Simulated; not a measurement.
# IrC: which structure is lowest, part 3 of 4

Which of 2 starting structures gives the lowest energy for IrC? Each is relaxed alike.

DFT PBE, scalar-relativistic, plane waves, PAW. The steps go on from the part before.

### Step 7. Coarse relaxation (candidate B)

Input file input.yaml:

```yaml
crystal:
  lattice:
    - [2.7826810659, 0.0, 0.0]
    - [0.0, 2.7826810659, 0.0]
    - [0.0, 0.0, 2.7826810659]
  atoms:
    - { symbol: Ir, position: [0.0, 0.0, 0.0] }
    - { symbol: C, position: [0.5, 0.5, 0.5] }
basis:
  ecutwfc: 420
kpoints:
  mp_grid: { grid: [6, 6, 6] }
hamiltonian:
  xc: pbe
scf:
  occupations: { method: gaussian, width: 0.1 }
  lower_state_search: "off"
output:
  forces: true
  stress: true
  eigenvalues: true
relax:
  adjacent_minimum: "off"
  f_tol: 0.04
  max_steps: 70
  cell: { stress_tol: 0.4 }
```

The run is started by

```console
> dft run input.yaml --threads 1 --pin off --max-ram 2560MiB --backend cpu --events-out ev --progress --plain --runs-dir out
```

What it wrote:

```text
Warning: RAYON_NUM_THREADS=1 ignored (pool sized by the plan → 1); use --threads N
Engine: dft, x86_64-unknown-linux-gnu
Pseudopotentials: kind: paw
Pseudopotential: Ir, paw, valence charge 17, recommended cutoff 420 eV (normal), Ir.paw
Pseudopotential: C, paw, valence charge 4, recommended cutoff 420 eV (normal), C.paw
Functional definition: PBE
  parameter kappa = 0.804
  parameter beta = 0.06672455060314922
  exchange = pbe_x(kappa = kappa, mu = beta*pi^2/3)
  correlation = pbe_c(beta = beta)
Crystal: 2 atoms, lattice volume = 21.547 Å³
Basis set: ecut = 420 eV, 437 PW (Γ), exchange–correlation on 40×40×40 points (8 copies of the dense FFT grid, shifted against one another)
Bands: 15, of which v1, the nominal top of the filled ones, is band 11 counted from 1 (10 counted from 0)
Symmetry: 48 space group operations
Space group: Pm-3m (ITA 221), of the structure as read, at distance tolerance 2.8e-5 Å
k-points: 20 of 216
Non-local potential: Ir, projectors of the file, l = 0: 3, l = 1: 2, l = 2: 2, l = 3: 1
Non-local potential: C, projectors of the file, l = 0: 2, l = 1: 2, l = 2: 1
PAW form: soft (Blöchl's): semilocal exchange-correlation on the pseudo side does not see the compensation charge
PAW one-centre angular grid: Ir, 590 points (default); XC on 64 Gauss nodes
PAW one-centre angular grid: C, 110 points (default); XC on 64 Gauss nodes
Initial density: superposition of atomic densities (neutral atoms: chi_scale 0, normalization atom), corrected by the library's trained network
Initial wavefunctions: pseudopotential atomic-orbital guess
Functional: x = pbe(κ = 0.804, μ = 0.2195149727645171), c = pbe(β = 0.06672455060314922)
SCF iter   1: F=—  HF=-12182.940432 eV  |F-HF|=—  |Δ(HF+E_count)|=         —  Δρ=8.53e-3  dr2=2.00e-2  ethr=1.77e-3  ⟨swp⟩=4.8  Hψ=1321  notcnv=0
preconditioner: auto → none  [insulator: Δε(μ)=0.428 eV  Ē_g=10.563 eV  σ=0.100 eV  W_gap=0.76  n_scr=6 (ndim 8)  ℏωp=28.8 eV  f_vac=0.000  D(μ)=0.54/eV (n_scr^D=0)  ε∞_Penn≈8.5]
SCF iter   2: F=—  HF=-12182.939090 eV  |F-HF|=—  |Δ(HF+E_count)|=   1.34e-3  Δρ=3.63e-3  dr2=3.38e-3  ethr=9.54e-5  ⟨swp⟩=1.0  Hψ=460  notcnv=0
SCF iter   3: F=—  HF=-12182.938916 eV  |F-HF|=—  |Δ(HF+E_count)|=   1.74e-4  Δρ=4.23e-4  dr2=3.73e-5  ethr=1.61e-5  ⟨swp⟩=1.4  Hψ=303  notcnv=0
SCF iter   4: F=—  HF=-12182.938924 eV  |F-HF|=—  |Δ(HF+E_count)|=   7.84e-6  Δρ=6.63e-5  dr2=1.91e-7  ethr=1.78e-7  ⟨swp⟩=2.5  Hψ=390  notcnv=0
iter 5 did not close the SCF: its close was put off for the readings that it lacked (scf_convergence_deferred on its scf_iter line)
SCF iter   5: F=-12182.938925 eV  HF=-12182.938925 eV  |F-HF|=4.47e-10  |Δ(HF+E_count)|=   3.61e-7  Δρ=7.09e-6  dr2=5.56e-9  ethr=9.08e-10  ⟨swp⟩=2.2  Hψ=462  notcnv=0
SCF iter   6: F=-12182.938925 eV  HF=-12182.938925 eV  |F-HF|=2.73e-11  |Δ(HF+E_count)|=   2.48e-9  Δρ=5.26e-7  dr2=3.90e-11  ethr=2.65e-11  ⟨swp⟩=3.0  Hψ=1011  notcnv=0
SCF 1 converged in 6 iterations: F = -12182.938925 eV  dr2 = 3.90e-11
relax step   1: F+E_penalty+E_count = -12182.93892466 eV  Δ(F+E_penalty+E_count) = +0.000e0 eV  max|allowed force component| = 1.249e-30 eV/Å  Δτ_max = 0.0000 Å  P = -20.344 GPa  Ω = 21.547 Å³  (6 SCF iters, dr2 threshold 1.00e-7 eV, accepted)
Crystal: 2 atoms, lattice volume = 19.172 Å³
Basis set: ecut = 420 eV, 389 PW (Γ), exchange–correlation on 40×40×40 points (8 copies of the dense FFT grid, shifted against one another)
Initial density: handed on by an earlier stage of this run
Initial wavefunctions: those handed on with the density
iter 1 solved again at ethr=5.74e-4 eV; its pass at ethr=3.10e-3 eV (dr2=1.21e-1 eV) is discarded
SCF iter   1: F=—  HF=-12183.019421 eV  |F-HF|=—  |Δ(HF+E_count)|=         —  Δρ=2.15e-2  dr2=1.21e-1  ethr=5.74e-4  ⟨swp⟩=1.0  Hψ=1855  notcnv=0
preconditioner: auto → none  [insulator: Δε(μ)=0.476 eV  Ē_g=11.808 eV  σ=0.100 eV  W_gap=0.75  n_scr=6 (ndim 8)  ℏωp=30.6 eV  f_vac=0.000  D(μ)=0.50/eV (n_scr^D=0)  ε∞_Penn≈7.7]
SCF iter   2: F=—  HF=-12182.999395 eV  |F-HF|=—  |Δ(HF+E_count)|=   2.00e-2  Δρ=9.67e-3  dr2=2.48e-2  ethr=5.74e-4  ⟨swp⟩=1.9  Hψ=354  notcnv=0
SCF iter   3: F=—  HF=-12182.994106 eV  |F-HF|=—  |Δ(HF+E_count)|=   5.29e-3  Δρ=7.55e-4  dr2=1.01e-4  ethr=1.18e-4  ⟨swp⟩=1.6  Hψ=326  notcnv=0
SCF iter   4: F=—  HF=-12182.994077 eV  |F-HF|=—  |Δ(HF+E_count)|=   2.88e-5  Δρ=1.49e-4  dr2=1.24e-6  ethr=4.81e-7  ⟨swp⟩=2.0  Hψ=449  notcnv=0
iter 5 did not close the SCF: its close was put off for the readings that it lacked (scf_convergence_deferred on its scf_iter line)
SCF iter   5: F=-12182.994078 eV  HF=-12182.994078 eV  |F-HF|=7.01e-9  |Δ(HF+E_count)|=   7.05e-7  Δρ=2.19e-5  dr2=4.24e-8  ethr=5.92e-9  ⟨swp⟩=2.5  Hψ=504  notcnv=0
SCF iter   6: F=-12182.994078 eV  HF=-12182.994078 eV  |F-HF|=1.51e-10  |Δ(HF+E_count)|=   1.32e-8  Δρ=1.66e-6  dr2=1.52e-10  ethr=2.02e-10  ⟨swp⟩=2.8  Hψ=1071  notcnv=0
SCF 2 converged in 6 iterations: F = -12182.994078 eV  dr2 = 1.52e-10
relax step   2: F+E_penalty+E_count = -12182.99407782 eV  Δ(F+E_penalty+E_count) = -5.515e-2 eV  max|allowed force component| = 1.512e-30 eV/Å  Δτ_max = 0.0000 Å  P = +17.740 GPa  Ω = 19.172 Å³  energy of the carried Pulay correction = +3.696e-3 eV  (6 SCF iters, dr2 threshold 2.00e-7 eV, accepted)
Crystal: 2 atoms, lattice volume = 20.210 Å³
iter 1 solved again at ethr=1.53e-4 eV; its pass at ethr=3.10e-3 eV (dr2=3.22e-2 eV) is discarded
SCF iter   1: F=—  HF=-12183.046404 eV  |F-HF|=—  |Δ(HF+E_count)|=         —  Δρ=1.06e-2  dr2=3.23e-2  ethr=1.53e-4  ⟨swp⟩=1.0  Hψ=1902  notcnv=0
preconditioner: auto → none  [insulator: Δε(μ)=0.422 eV  Ē_g=11.284 eV  σ=0.100 eV  W_gap=0.75  n_scr=6 (ndim 8)  ℏωp=29.8 eV  f_vac=0.000  D(μ)=0.50/eV (n_scr^D=0)  ε∞_Penn≈8.0]
SCF iter   2: F=—  HF=-12183.041137 eV  |F-HF|=—  |Δ(HF+E_count)|=   5.27e-3  Δρ=4.79e-3  dr2=6.65e-3  ethr=1.53e-4  ⟨swp⟩=1.0  Hψ=300  notcnv=0
SCF iter   3: F=—  HF=-12183.039761 eV  |F-HF|=—  |Δ(HF+E_count)|=   1.38e-3  Δρ=3.52e-4  dr2=1.75e-5  ethr=3.16e-5  ⟨swp⟩=1.5  Hψ=316  notcnv=0
SCF iter   4: F=—  HF=-12183.039748 eV  |F-HF|=—  |Δ(HF+E_count)|=   1.36e-5  Δρ=8.24e-5  dr2=3.19e-7  ethr=8.31e-8  ⟨swp⟩=2.1  Hψ=420  notcnv=0
iter 5 did not close the SCF: its close was put off for the readings that it lacked (scf_convergence_deferred on its scf_iter line)
SCF iter   5: F=-12183.039748 eV  HF=-12183.039748 eV  |F-HF|=1.96e-9  |Δ(HF+E_count)|=   2.79e-7  Δρ=7.47e-6  dr2=3.93e-9  ethr=1.52e-9  ⟨swp⟩=2.6  Hψ=521  notcnv=0
SCF iter   6: F=-12183.039748 eV  HF=-12183.039748 eV  |F-HF|=4.73e-11  |Δ(HF+E_count)|=   3.41e-9  Δρ=6.27e-7  dr2=1.82e-11  ethr=1.87e-11  ⟨swp⟩=1.6  Hψ=828  notcnv=0
SCF 3 converged in 6 iterations: F = -12183.039748 eV  dr2 = 1.82e-11
relax step   3: F+E_penalty+E_count = -12183.03974814 eV  Δ(F+E_penalty+E_count) = -4.567e-2 eV  max|allowed force component| = 5.259e-31 eV/Å  Δτ_max = 0.0000 Å  P = -2.136 GPa  Ω = 20.210 Å³  energy of the carried Pulay correction = +2.030e-3 eV  (6 SCF iters, dr2 threshold 2.00e-7 eV, accepted)
Crystal: 2 atoms, lattice volume = 20.093 Å³
iter 1 solved again at ethr=1.67e-6 eV; its pass at ethr=3.10e-3 eV (dr2=3.51e-4 eV) is discarded
SCF iter   1: F=—  HF=-12183.040865 eV  |F-HF|=—  |Δ(HF+E_count)|=         —  Δρ=1.12e-3  dr2=3.54e-4  ethr=1.67e-6  ⟨swp⟩=2.0  Hψ=1546  notcnv=0
preconditioner: auto → none  [insulator: Δε(μ)=0.436 eV  Ē_g=11.324 eV  σ=0.100 eV  W_gap=0.75  n_scr=6 (ndim 8)  ℏωp=29.9 eV  f_vac=0.000  D(μ)=0.50/eV (n_scr^D=0)  ε∞_Penn≈8.0]
SCF iter   2: F=—  HF=-12183.040813 eV  |F-HF|=—  |Δ(HF+E_count)|=   5.26e-5  Δρ=5.05e-4  dr2=7.31e-5  ethr=1.67e-6  ⟨swp⟩=1.0  Hψ=300  notcnv=0
SCF iter   3: F=—  HF=-12183.040781 eV  |F-HF|=—  |Δ(HF+E_count)|=   3.20e-5  Δρ=3.71e-5  dr2=2.10e-7  ethr=3.48e-7  ⟨swp⟩=1.5  Hψ=319  notcnv=0
iter 4 did not close the SCF: its close was put off for the readings that it lacked (scf_convergence_deferred on its scf_iter line)
SCF iter   4: F=-12183.040781 eV  HF=-12183.040781 eV  |F-HF|=2.13e-9  |Δ(HF+E_count)|=   2.89e-8  Δρ=7.96e-6  dr2=3.03e-9  ethr=9.99e-10  ⟨swp⟩=2.2  Hψ=419  notcnv=0
iter 5 did not close the SCF: its close was put off for the readings that it lacked (scf_convergence_deferred on its scf_iter line)
SCF iter   5: F=-12183.040781 eV  HF=-12183.040781 eV  |F-HF|=1.27e-11  |Δ(HF+E_count)|=   2.27e-9  Δρ=8.11e-7  dr2=5.07e-11  ethr=1.44e-11  ⟨swp⟩=2.5  Hψ=514  notcnv=0
SCF iter   6: F=-12183.040781 eV  HF=-12183.040781 eV  |F-HF|=1.82e-12  |Δ(HF+E_count)|=  3.27e-11  Δρ=9.15e-8  dr2=6.15e-13  ethr=1.00e-12  ⟨swp⟩=1.0  Hψ=680  notcnv=0
SCF 4 converged in 6 iterations: F = -12183.040781 eV  dr2 = 6.15e-13
relax step   4: F+E_penalty+E_count = -12183.04078072 eV  Δ(F+E_penalty+E_count) = -1.033e-3 eV  max|allowed force component| = 1.446e-30 eV/Å  Δτ_max = 0.0000 Å  P = -0.182 GPa  Ω = 20.093 Å³  energy of the carried Pulay correction = +2.213e-3 eV  (6 SCF iters, dr2 threshold 2.00e-7 eV, accepted)
Initial wavefunctions: pseudopotential atomic-orbital guess (no wavefunctions were taken with the density)
iter 1 solved again at ethr=7.76e-9 eV; its pass at ethr=3.10e-3 eV (dr2=1.63e-6 eV) is discarded
SCF iter   1: F=—  HF=-12183.038844 eV  |F-HF|=—  |Δ(HF+E_count)|=         —  Δρ=2.81e-4  dr2=2.83e-6  ethr=7.76e-9  ⟨swp⟩=3.0  Hψ=2256  notcnv=0
preconditioner: auto → none  [insulator: Δε(μ)=0.435 eV  Ē_g=11.326 eV  σ=0.100 eV  W_gap=0.75  n_scr=6 (ndim 8)  ℏωp=29.9 eV  f_vac=0.000  D(μ)=0.50/eV (n_scr^D=0)  ε∞_Penn≈8.0]
SCF iter   2: F=—  HF=-12183.038842 eV  |F-HF|=—  |Δ(HF+E_count)|=   2.29e-6  Δρ=1.33e-4  dr2=5.00e-7  ethr=7.76e-9  ⟨swp⟩=2.3  Hψ=512  notcnv=0
SCF iter   3: F=—  HF=-12183.038842 eV  |F-HF|=—  |Δ(HF+E_count)|=   6.65e-7  Δρ=1.36e-5  dr2=6.15e-9  ethr=2.38e-9  ⟨swp⟩=2.1  Hψ=485  notcnv=0
iter 4 did not close the SCF: its close was put off for the readings that it lacked (scf_convergence_deferred on its scf_iter line)
SCF iter   4: F=-12183.038842 eV  HF=-12183.038842 eV  |F-HF|=9.46e-11  |Δ(HF+E_count)|=   1.25e-8  Δρ=2.21e-6  dr2=2.87e-10  ethr=2.93e-11  ⟨swp⟩=2.1  Hψ=442  notcnv=0
iter 5 did not close the SCF: its close was put off for the readings that it lacked (scf_convergence_deferred on its scf_iter line)
SCF iter   5: F=-12183.038842 eV  HF=-12183.038842 eV  |F-HF|=3.64e-12  |Δ(HF+E_count)|=  1.89e-10  Δρ=1.27e-7  dr2=2.37e-12  ethr=1.37e-12  ⟨swp⟩=2.9  Hψ=502  notcnv=0
SCF iter   6: F=-12183.038842 eV  HF=-12183.038842 eV  |F-HF|=0.00e0  |Δ(HF+E_count)|=    0.00e0  Δρ=8.62e-9  dr2=7.51e-15  ethr=1.00e-12  ⟨swp⟩=1.1  Hψ=684  notcnv=0
SCF 5 converged in 6 iterations: F = -12183.038842 eV  dr2 = 7.51e-15
relax step   5: F+E_penalty+E_count = -12183.03884225 eV  Δ(F+E_penalty+E_count) = +1.938e-3 eV  max|allowed force component| = 1.446e-30 eV/Å  Δτ_max = 0.0000 Å  P = -0.241 GPa  Ω = 20.093 Å³  stress off target by 2.41e-1 GPa  SCF on the basis re-selected at this cell (its energy is not comparable with the rows above)  (6 SCF iters)
basis re-selected at this cell: Δ(F+E_penalty+E_count) = +1.938e-3 eV, ΔP = -0.059 GPa vs the last step (what re-selecting the basis moved, of the pressure what is left beyond the Pulay correction that the steps carried, after the strain that the cell walked since its last selection, with what the two solves' SCF thresholds leave and, on support functions, any second-order correction that the steps lacked; it is no measure of the basis error at this ecutwfc). This SCF's stress stands 2.41e-1 GPa from its target on what of the cell is left free (relax.cell.stress_tol is 4.00e-1 GPa) and its largest allowed force component is 1.45e-30 eV/Å (relax.f_tol is 4.00e-2 eV/Å): within both
SCF converged after 6 iterations
Free energy (F): -12183.038842 eV
Harris-Foulkes:  -12183.038842 eV  (|F-HF|=0.00e0)
Internal energy: -12183.036345 eV  (E = F + TS)
E sigma→0 (E₀):  -12183.037594 eV
Entropy (-TS):   -0.002497 eV (-1.248 meV/atom)
Fermi energy:    22.625840 eV
--- Per-component energies (eV) ---
  E_band       = -88.618616
  E_kinetic    = 707.583951
  E_local      = -1245.703910  (includes V_loc(G=0)·N_el)
  E_nonlocal   = 99.721267
  E_hartree    = 472.800502
  E_xc         = -315.265711
  E_vxc        = -358.747985  (∫ρ·V_xc dr)
  E_paw        = -9321.524994  (= ΣΔE_a)
  E_vpaw       = -237.072980  (= ΣTr[D̂ρ^β])
  E_aug_tail   = 0.000039  (compensation charges beyond the density's cutoff)
  E_ewald      = -2580.647489
  E_smearing   = -0.002497  (= −TS)
  E_closure    = -0.000000  (closes the sum)
  Σ components = -12183.038842   (vs F -12183.038842, Δ=0.00e0)
--- Forces (eV/Å), atoms counted from 1 ---
  atom   1  Ir    -0.00000000     0.00000000     0.00000000
  atom   2  C      0.00000000    -0.00000000    -0.00000000
  max |Σ_I F_I| component: 1.84e-30 eV/Å
--- Stress (GPa, compression-positive) ---
       -0.241166      -0.000000       0.000000
        0.000000      -0.241166       0.000000
        0.000000       0.000000      -0.241166
  P = ⅓ Tr σ = -0.2412 GPa (-2.412 kbar)
--- Band table (eV; the first three rows and the last of 20) ---
  k-point 0: bands = ["-70.7895", "-27.4930", "-27.4930", "-27.4930", "6.5856", "15.7727", "15.7727", "21.5344", "21.5344", "21.5344", "22.0653", "22.0653", "22.0653", "27.7897", "38.9712"]
  k-point 1: bands = ["-70.7840", "-27.6030", "-27.4835", "-27.4835", "7.1819", "15.8007", "15.9496", "19.6444", "19.6444", "21.0921", "21.6084", "24.1285", "24.1285", "29.0203", "36.6679"]
  k-point 2: bands = ["-70.7730", "-27.8185", "-27.4644", "-27.4644", "8.7907", "14.2426", "16.3314", "18.1370", "18.1370", "21.7604", "21.8921", "26.1543", "26.1543", "30.5945", "33.9037"]
  k-point 19: bands = ["-70.7243", "-27.8209", "-27.8209", "-27.8209", "13.5414", "13.5414", "13.5414", "14.1694", "23.5617", "23.5617", "27.5500", "27.5500", "27.5500", "28.3686", "28.3686"]
--- Relaxed structure (4 steps of the walk, 4 accepted, 1 SCFs on fresh bases) ---
  F+E_penalty+E_count = -12183.03884225 eV   max|allowed force component| = 1.446e-30 eV/Å   (the final SCF, on the basis selected at the relaxed cell)
  cell:  # Å, volume = 20.0929 Å³
    - [2.7186154895128958, -1.733336949948512e-33, -7.7037197775489426e-34]
    - [-1.0913603018194335e-33, 2.7186154895128958, -1.925929944387236e-34]
    - [-8.9876730738071e-34, -1.925929944387236e-34, 2.7186154895128958]
  atoms:
    - { symbol: Ir, position: [5.767608943728242e-36, -7.2095111796612374e-37, 3.604755589829902e-37] }
    - { symbol: C, position: [0.5000000000000001, 0.5000000000000001, 0.5000000000000001] }
```

It took 1.8 s on 1 thread of Intel Xeon 6975P-C (Granite Rapids), shared host; peak memory 0.31 GiB.

The steps of the relaxation:

```
step  E - E(step 1) (eV/cell)  largest force component (eV/Å)  pressure (GPa)  volume (Å³)
   1                   0.0000                          0.0000          -20.34        21.55
   2                  -0.0552                          0.0000           17.74        19.17
   3                  -0.1008                          0.0000           -2.14        20.21
   4                  -0.1019                          0.0000           -0.18        20.09
   5                  -0.0999                          0.0000           -0.24        20.09
```

Step 1 is the start. Step 5 repeats the geometry before it on a plane-wave basis chosen anew for that cell, so its energy need not be comparable with the rows above.

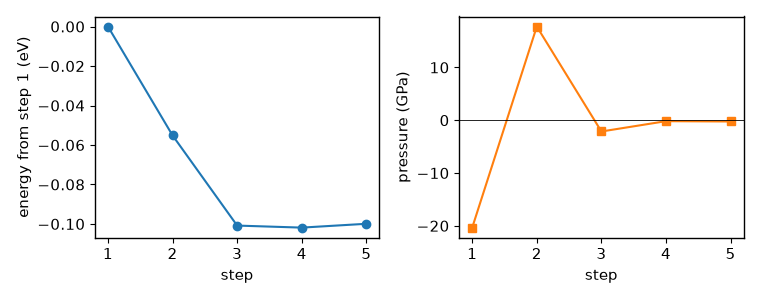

Energy and pressure along the relaxation.

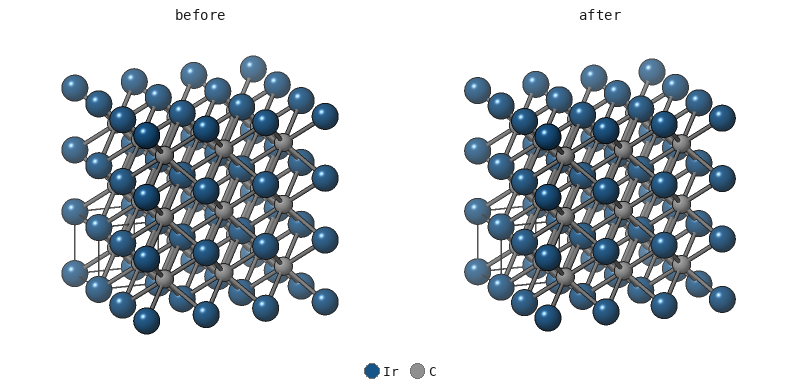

The structure before (left) and after (right) the relaxation, drawn at the same scale. The change is too small to see at this scale.

|  | before | after | change |
| --- | --- | --- | --- |
| a (Å) | 2.783 | 2.719 | -2.3 % |
| b (Å) | 2.783 | 2.719 | -2.3 % |
| c (Å) | 2.783 | 2.719 | -2.3 % |
| volume (Å³/atom) | 10.77 | 10.05 | -6.7 % |
| shortest distance (Å) | 2.410 | 2.354 | -2.3 % |
| space group (0.01 Å) | Pm-3m | Pm-3m | same |

Forces and stress were held to the start's 48 operations: a distortion of lower symmetry was not tested.

(Part 3 of 4 ends here.)
